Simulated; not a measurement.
SiH3Cl2: nudged elastic band

The run: nudged elastic band of SiH3Cl2, multiplicity 2. Method and program: UHF/def2-SVP.

One setting was made poor on purpose. It belongs to a series of runs on one base structure; here: band between the two ends.

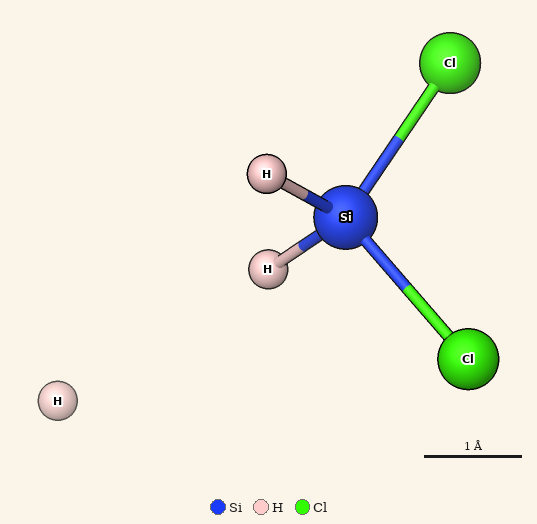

Figure 1. The input geometry (ball-and-stick view, seen at a tilt).

Input
```yaml
crystal:
  periodic: [false, false, false]
  atoms:
    - { symbol: Si, position_ang: [-0.014909, 0.0, -0.391212] }
    - { symbol: H, position_ang: [-0.036075, 0.0, 1.07461] }
    - { symbol: H, position_ang: [1.346058, 0.0, -0.934963] }
    - { symbol: Cl, position_ang: [-0.985029, 1.685808, -1.063867] }
    - { symbol: Cl, position_ang: [-0.985029, -1.685808, -1.063867] }
    - { symbol: H, position_ang: [0.045384, 0.0, 4.854499] }
magnetization:
  spin_polarized: true
  initial_magnetization: 1
basis:
  gaussian: { orbitals: def2-SVP }
hamiltonian:
  xc: hf
neb:
  order_check: false
  images: 3
  f_tol: 0.03
  max_iterations: 60
  climbing: false
  final_atoms:
    - { symbol: Si, position_ang: [-0.02522717, 0.0, -0.8925235] }
    - { symbol: H, position_ang: [-0.21612858, 0.0, 3.65331611] }
    - { symbol: H, position_ang: [1.3702292, 0.0, -1.36784525] }
    - { symbol: Cl, position_ang: [-0.96613266, 1.694324, -1.6044131] }
    - { symbol: Cl, position_ang: [-0.96613266, -1.694324, -1.6044131] }
    - { symbol: H, position_ang: [0.17379187, 0.0, 4.29107884] }
  initial_path:
    images:
      - { positions_ang: [[-0.014909, 0.0, -0.391212], [-0.036075, 0.0, 1.07461], [1.346058, 0.0, -0.934963], [-0.985029, 1.685808, -1.063867], [-0.985029, -1.685808, -1.063867], [0.045384, 0.0, 4.854499]] }
      - { positions_ang: [[-0.00697993, 0.0, -0.19548471], [-0.01953064, 0.0, 1.39242403], [1.36246122, 0.0, -0.70887527], [-0.99282241, 1.711954, -0.88761566], [-0.99282241, -1.711954, -0.88761566], [0.02009418, 0.0, 3.76236726]] }
      - { positions_ang: [[0.00094913, 0.0, 0.00024259], [-0.00298628, 0.0, 1.71023806], [1.37886443, 0.0, -0.48278754], [-1.00061582, 1.7381, -0.71136431], [-1.00061582, -1.7381, -0.71136431], [-0.00519564, 0.0, 2.67023552]] }
      - { positions_ang: [[-0.01213902, 0.0, -0.44614045], [-0.10955743, 0.0, 2.68177708], [1.37454682, 0.0, -0.92531639], [-0.98337424, 1.716212, -1.15788871], [-0.98337424, -1.716212, -1.15788871], [0.08429811, 0.0, 3.48065718]] }
      - { positions_ang: [[-0.02522717, 0.0, -0.8925235], [-0.21612858, 0.0, 3.65331611], [1.3702292, 0.0, -1.36784525], [-0.96613266, 1.694324, -1.6044131], [-0.96613266, -1.694324, -1.6044131], [0.17379187, 0.0, 4.29107884]] }
```

Machine: 1 thread of Arm Neoverse V2, 24 GiB of memory available, shared host.

Command:
```bash
dft run input.yaml --threads 1 --pin off --max-ram 2048MiB --backend cpu --events-out ev --progress --plain --runs-dir out
```

Output
```
Engine: dft, aarch64-unknown-linux-gnu
Functional definition: HF
  exchange = exact_x
  correlation = 0
681 factors; integrals over basis functions are off by at most 1.4e-4 eV
mean field evaluation 1: about -32905.8352 eV, gradient 1.2e1 eV
mean field evaluation 2: about -32905.8461 eV, gradient 1.2e1 eV
mean field evaluation 4: about -32907.0549 eV, gradient 1.3e0 eV
mean field evaluation 8: about -32907.0738 eV, gradient 2.3e-3 eV
mean field -32907.07384935 eV, -1209.3126587480 hartree, gradient 6.3e-5 eV, S^2 0.750000; 0 other end points of the search recorded, 0 dependent functions left out
the calculation of the forces begins
reference -32907.07384935 eV, -1209.3126587480 hartree; 26, 25 occupied and 43, 44 virtual orbitals, 681 factors
678 factors; integrals over basis functions are off by at most 2.6e-4 eV
mean field evaluation 16: about -32907.2601 eV, gradient 4.0e-1 eV
mean field -32907.26397443 eV, -1209.3196457155 hartree, gradient 1.1e-5 eV, S^2 0.753755; 0 other end points of the search recorded, 0 dependent functions left out
[... from here on the field's lines of each further geometry are left out, up to the last ...]
NEB iter   1: max|band force component| = 2.398e0 eV/Å  barrier→ = 0.8015 eV  barrier← = 0.9916 eV  Δτ_max = 0.1976 Å  (176 SCF iters)
NEB iter   2: max|band force component| = 1.607e0 eV/Å  barrier→ = 0.7203 eV  barrier← = 0.9104 eV  Δτ_max = 0.1952 Å  (93 SCF iters)
NEB iter   3: max|band force component| = 1.730e0 eV/Å  barrier→ = 0.3219 eV  barrier← = 0.5120 eV  Δτ_max = 0.1021 Å  (93 SCF iters)
NEB iter   4: max|band force component| = 1.463e0 eV/Å  barrier→ = 0.1617 eV  barrier← = 0.3518 eV  Δτ_max = 0.1918 Å  (86 SCF iters)
NEB iter   5: max|band force component| = 5.364e-1 eV/Å  barrier→ = 0.0972 eV  barrier← = 0.2874 eV  Δτ_max = 0.0670 Å  (93 SCF iters)
NEB iter   6: max|band force component| = 2.298e-1 eV/Å  barrier→ = 0.0878 eV  barrier← = 0.2779 eV  Δτ_max = 0.1396 Å  (78 SCF iters)
NEB iter   7: max|band force component| = 2.683e-1 eV/Å  barrier→ = 0.0695 eV  barrier← = 0.2596 eV  Δτ_max = 0.0561 Å  (76 SCF iters)
NEB iter   8: max|band force component| = 3.358e-2 eV/Å  barrier→ = 0.0648 eV  barrier← = 0.2550 eV  Δτ_max = 0.0548 Å  (74 SCF iters)
NEB iter   9: max|band force component| = 3.414e-2 eV/Å  barrier→ = 0.0633 eV  barrier← = 0.2534 eV  Δτ_max = 0.0274 Å  (90 SCF iters)
NEB iter  10: max|band force component| = 4.644e-2 eV/Å  barrier→ = 0.0624 eV  barrier← = 0.2525 eV  Δτ_max = 0.0137 Å  (88 SCF iters)
NEB iter  11: max|band force component| = 3.874e-2 eV/Å  barrier→ = 0.0618 eV  barrier← = 0.2519 eV  Δτ_max = 0.0137 Å  (83 SCF iters)
the calculation of the forces begins
reference -32907.25166856 eV, -1209.3191934831 hartree; 26, 25 occupied and 43, 44 virtual orbitals, 683 factors
683 factors; integrals over basis functions are off by at most 3.4e-4 eV
mean field -32907.01113298 eV, -1209.3103539637 hartree, gradient 2.6e-5 eV, S^2 0.755929; 1 other end points of the search recorded, 0 dependent functions left out
the calculation of the forces begins
reference -32907.01113298 eV, -1209.3103539637 hartree; 26, 25 occupied and 43, 44 virtual orbitals, 683 factors
NEB iter  12: max|band force component| = 6.035e-3 eV/Å  barrier→ = 0.0627 eV  barrier← = 0.2528 eV  Δτ_max = 0.0000 Å  (188 SCF iters)
```

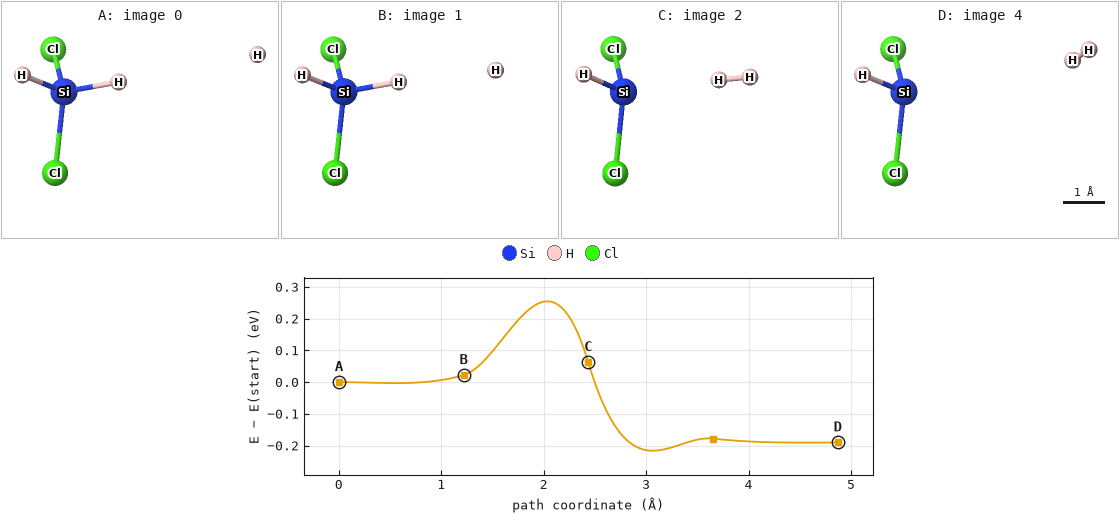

Figure 2. Images of the last band (counted from 0; ball-and-stick, seen at a tilt) above the energy along the path; the line is a cubic interpolation that uses the forces. The highest image is number 2, 0.063 eV above the start and 0.253 eV above the end; the end lies 0.190 eV below the start. The path is 4.87 Å long. The band converged in 12 iterations.

```
Total energy: -32907.01113298 eV, -1209.3103539637 hartree
Atom 0 at     0.049170     0.000002    -0.249437 Å, force     0.010536    -0.000000    -0.163211 eV/Å
Atom 1 at     0.000861    -0.000000     2.209804 Å, force    -0.109745     0.000000     1.420180 eV/Å
Atom 2 at     1.375121    -0.000000    -0.885861 Å, force     0.024159    -0.000000    -0.164273 eV/Å
Atom 3 at    -0.987905     1.697978    -0.793319 Å, force    -0.009235     0.018927    -0.095674 eV/Å
Atom 4 at    -0.987906    -1.697980    -0.793320 Å, force    -0.009235    -0.018927    -0.095674 eV/Å
Atom 5 at    -0.078940     0.000000     2.987334 Å, force     0.093521    -0.000000    -0.901348 eV/Å
Dipole moment:     0.288505    -0.000000     0.154354 e Å
this run last wrote the band of iteration 12 to [file]
```

The last band as extended XYZ (Å, eV, eV/Å)
```
6
Properties=species:S:1:pos:R:3:forces:R:3 image=0 energy=-32907.07385
Si   -0.0149    0.0000   -0.3912    0.0157   0.0000  -0.0076
H    -0.0361    0.0000    1.0746    0.0023   0.0000  -0.0075
H     1.3461    0.0000   -0.9350    0.0095   0.0000   0.0130
Cl   -0.9850    1.6858   -1.0639   -0.0138   0.0022   0.0005
Cl   -0.9850   -1.6858   -1.0639   -0.0138  -0.0022   0.0005
H     0.0454    0.0000    4.8545    0.0000   0.0000   0.0011
6
Properties=species:S:1:pos:R:3:forces:R:3 image=1 energy=-32907.05185
Si    0.0220    0.0000   -0.1818   -0.0009   0.0000   0.0121
H     0.0917    0.0000    1.2837    0.0108   0.0000  -0.0902
H     1.3470    0.0000   -0.8097   -0.0052   0.0000   0.0104
Cl   -0.9924    1.6848   -0.7905    0.0001  -0.0021  -0.0001
Cl   -0.9924   -1.6848   -0.7905    0.0001   0.0021  -0.0001
H    -0.1055    0.0000    3.7639   -0.0050   0.0000   0.0678
6
Properties=species:S:1:pos:R:3:forces:R:3 image=2 energy=-32907.01113
Si    0.0492    0.0000   -0.2494    0.0105   0.0000  -0.1632
H     0.0009    0.0000    2.2098   -0.1097   0.0000   1.4202
H     1.3751    0.0000   -0.8859    0.0242   0.0000  -0.1643
Cl   -0.9879    1.6980   -0.7933   -0.0092   0.0189  -0.0957
Cl   -0.9879   -1.6980   -0.7933   -0.0092  -0.0189  -0.0957
H    -0.0789    0.0000    2.9873    0.0935   0.0000  -0.9013
6
Properties=species:S:1:pos:R:3:forces:R:3 image=3 energy=-32907.25167
Si   -0.0182    0.0000   -0.5557    0.0038   0.0000  -0.0078
H    -0.0151    0.0000    2.9151   -0.0011   0.0000   0.0235
H     1.3641    0.0000   -1.0678   -0.0014   0.0000  -0.0098
Cl   -0.9788    1.6942   -1.2389   -0.0019   0.0024  -0.0124
Cl   -0.9788   -1.6942   -1.2389   -0.0019  -0.0024  -0.0124
H    -0.0027    0.0000    3.6615    0.0026   0.0000   0.0188
6
Properties=species:S:1:pos:R:3:forces:R:3 image=4 energy=-32907.26397
Si   -0.0252    0.0000   -0.8925    0.0016   0.0000   0.0097
H    -0.2161    0.0000    3.6533    0.0107   0.0000   0.0216
H     1.3702    0.0000   -1.3678   -0.0025   0.0000  -0.0035
Cl   -0.9661    1.6943   -1.6044    0.0005  -0.0041  -0.0032
Cl   -0.9661   -1.6943   -1.6044    0.0005   0.0041  -0.0032
H     0.1738    0.0000    4.2911   -0.0109   0.0000  -0.0215
```

Key numbers

```csv
quantity,value
outcome,converged
"highest image above the start",0.063 eV
"highest image above the end",0.253 eV
wall time,34 s
peak memory,0.14 GiB
```

Remarks

A deliberately poor setting: few images. Whether the highest image is a saddle point, and of what order, was not checked.
